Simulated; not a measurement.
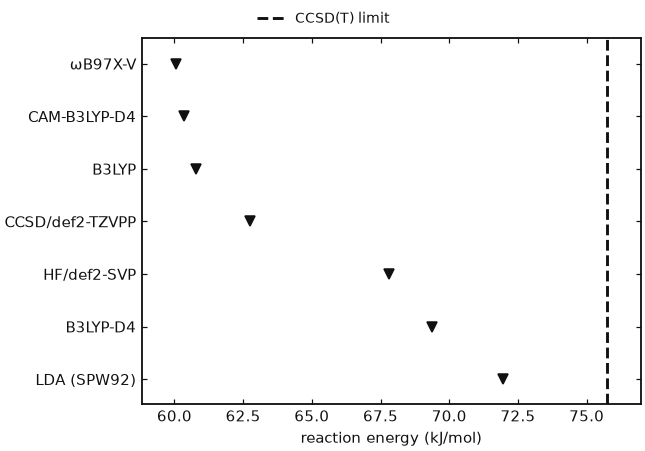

Electronic reaction energy of SnIClF₂ ([F][Sn]([F])([Cl])[I]) + HF (F) → SnClF₃ ([F][Sn]([F])([F])[Cl]) + HI (I) (SMILES in brackets) at several levels (functionals in def2-TZVPP unless a basis is named), isolated molecules at PBE0-D4 triple-zeta geometries, minima by their frequencies, no zero-point or thermal terms. The line is frozen-core CCSD(T) at the basis limit (MP2 extrapolated from triple and quadruple zeta, plus CCSD(T) less MP2 in a smaller set). No dispersion term is added to B3LYP. The distance of CCSD/def2-TZVPP and HF/def2-SVP to the limit includes basis error. Core potentials past Kr. The limit lies 12.2 kJ/mol from CCSD(T)/def2-TZVPP, so the line itself is uncertain by a part of that.

Q: What range do the values span, the line included?

A: From 60.1 kJ/mol (ωB97X-V) to 75.7 kJ/mol (CCSD(T) limit).

Q: Which level comes closest to the line (CCSD(T) limit), and which misses most?

A: Closest LDA (SPW92) (72.0 kJ/mol), against 75.7 kJ/mol; farthest ωB97X-V (60.1 kJ/mol).

Caveats: outer-core shells are correlated without core-valence functions, which makes the correlated values less sure; spin-orbit coupling is left out, and with Sn and I it can shift these values.
